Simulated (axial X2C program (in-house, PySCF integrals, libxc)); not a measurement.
Relativistic diatomic calculation for ISr

ISr. The reference is closed-shell ISr⁻; the roots are the vertical energies to take an electron from it, which leaves states of ISr. The distance is the PBE0 minimum at charge −1. Computed at this level: EOM-IP-CCSD, two-component X2C with atomic mean-field Coulomb and Gaunt terms, I dyall-acv3z, Sr dyall-acv3z (cores contracted) (axial X2C program (in-house, PySCF integrals, libxc)).

**Key numbers**

- outcome: converged
- HF energy of the reference ISr⁻: −10286.08059 hartree
- MP2 energy of the reference ISr⁻: −10286.47440 hartree
- CCSD energy of the reference ISr⁻ (with the MP2 share of the virtual spinors left out of the coupled-cluster step): −10286.50737 hartree
- CCSD(T) energy of the reference ISr⁻: −10286.51924 hartree
- T1 diagnostic (spinor form; for a closed shell √2 times the usual value): 0.027
- hardware: 1 thread of Intel Xeon @ 2.50GHz (Skylake/Cascade Lake), 64 GiB of memory available, shared host
- wall time: 19 s
- peak memory: 1.1 GiB

**The input**
```
{"zs": [53, 38], "q": 0, "bas": ["dyall-acv3z", "dyall-acv3z"], "r0": 3.18, "eom": "ip", "rq": -1, "thr": -2.0, "nmax": 95, "grid": [1, 0.96, 1.045, 0.92, 1.09, 1.15]}
```

The line is the task of a batch: nuclear charges, charge, bases, a first guess of the distance and further settings. This report covers the levels named above. The log is that of the reference distance 3.153 Å.

The run was one of a batch that the task file lists, launched with:
```bash
python <driver script> task.json out
```

**Log**
```
two-component X2C + atomic mean field  HF
basis functions 289  fitting functions 1448  grid points 5805
iter        total energy     max residual
   1     -10285.423780489     1.95e+00
   2     -10286.077544318     2.00e-02
   3     -10286.080367092     2.52e-03
   4     -10286.080542532     1.13e-03
   5     -10286.080580496     1.78e-04
   6     -10286.080588962     1.10e-04
   7     -10286.080591775     5.31e-05
   8     -10286.080592462     1.75e-05
   9     -10286.080592558     3.23e-06
  10     -10286.080592564     1.07e-06
  11     -10286.080592564     5.69e-07
converged
one-electron -14829.34013049  Coulomb 4495.29913031  exact exchange -284.39594709  xc functional 0.00000000  nuclear repulsion 338.01550992  atomic mean-field constant -5.65915521
correlated 18  virtual 374  natural virtual 84  E(MP2) -0.393802506  MP2 remainder -0.048512111
iter   CCSD correlation   residual
   1     -0.368045980   1.61e-01
   2     -0.378394316   6.48e-02
   3     -0.378476066   1.99e-02
   4     -0.378228911   7.49e-03
   5     -0.378248747   2.26e-03
   6     -0.378263361   7.72e-04
   7     -0.378264386   2.47e-04
   8     -0.378265707   9.19e-05
   9     -0.378264533   3.65e-05
  10     -0.378264357   1.86e-05
  11     -0.378264144   1.12e-05
  12     -0.378264205   5.17e-06
  13     -0.378264222   2.19e-06
(T) -0.011866975131045485  T1 0.0267  D1 0.0774  max T2 0.175
EOM-IP-CCSD roots
2*Omega      energy/Eh   energy/eV  one-particle weight
    1       0.05328498      1.4500      0.955
    1       0.14023286      3.8159      0.001
    1       0.15096430      4.1079      0.004
    1       0.19182826      5.2199      0.910
    3       0.14144784      3.8490      0.002
    3       0.16431136      4.4711      0.000
    3       0.18200532      4.9526      0.919
    5       0.16414168      4.4665      0.000
```

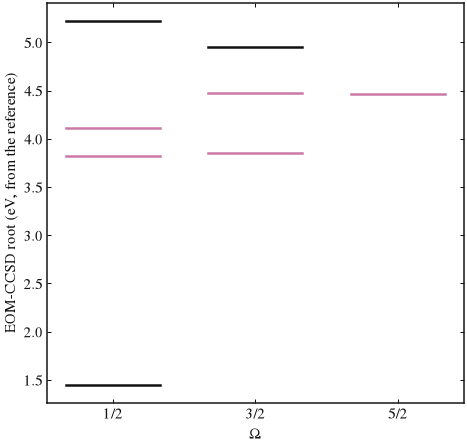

Fig. 1: EOM-CCSD roots by Ω at 3.15 Å; roots whose one-particle weight is under 0.8 have the second colour. The lowest has Ω = 1/2 and lies at 1.450 eV, with one-particle weight 0.95. 5 of the 8 roots are less well described at this level.
